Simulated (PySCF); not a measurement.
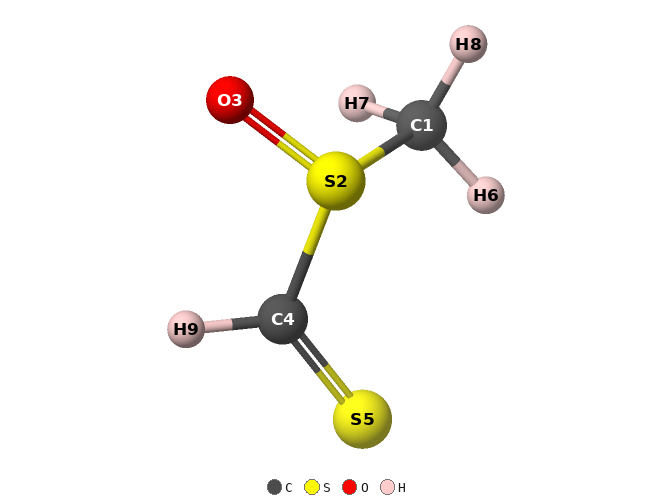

The geometry was computed by an optimisation with PBE0-D3(BJ)/def2-SVP. No frequency run is at hand to confirm it as a minimum. Electric field gradients from the ground-state density, B3LYP/pcJ-1 (PySCF 2.14.0), non-relativistic apart from any core potentials.

Give the largest field-gradient component, the quadrupole coupling constant and the asymmetry for 33S at S2 (Q = −67.81 mb), 17O at O3 (Q = −25.6 mb), 33S at S5 (Q = −67.81 mb), 2H at H6 (Q = 2.86 mb), 2H at H7 (Q = 2.86 mb), 2H at H8 (Q = 2.86 mb), 2H at H9 (Q = 2.86 mb).

```tsv
atom	V_zz (a.u.)	e²qQ/h (MHz)	η
S2	−1.931	30.8	0.12
O3	1.900	−11.43	0.38
S5	−2.940	46.8	0.33
H6	0.274	0.184	0.06
H7	0.277	0.186	0.05
H8	0.280	0.188	0.06
H9	0.263	0.177	0.04
```

Time and hardware: the B3LYP/pcJ-1 indirect spin-spin coupling run behind this (9 atoms in its input) took 51 s of wall time on one thread (processor not recorded).
